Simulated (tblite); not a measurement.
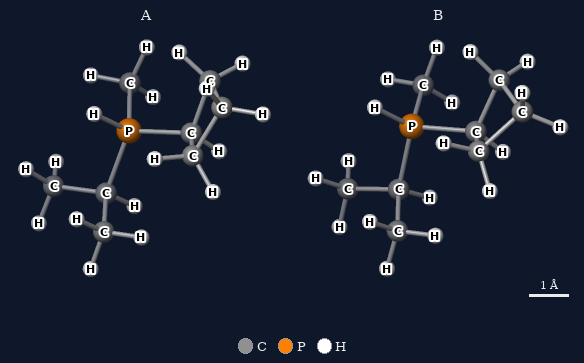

Two geometries of C$_{8}$H$_{18}$P (charge +1), drawn at one scale. One is the start of a relaxation, the other its converged end. Style: ball-and-stick. Shown from a free direction.

Theory: GFN2-xTB geometry optimisation, gas phase in tblite. 

### Which of the two is the end point?

Structure A is the relaxed one. Over 95 geometry steps the energy falls by 35.5 kJ/mol. An H atom moves most after the best rigid fit: 0.62 Å. By element the largest moves are H 0.62 Å, P 0.30 Å, C 0.28 Å. Some distances before and after: H–P 1.410 → 1.383 Å, C–H 1.110 → 1.088 Å, C–C 1.510 → 1.527 Å, C–C 1.561 → 1.545 Å. Bond angles that change, for instance: C–P–C 105.5° → 114.4°, C–P–H 116.0° → 107.5°, C–P–H 114.7° → 106.9°.

Run time: the GFN2-xTB geometry optimisation behind this (27 atoms in its input) needed 1.4 s of wall time on one thread of Arm Neoverse N1, with a peak memory of 0.18 GiB. The host was shared with other jobs.
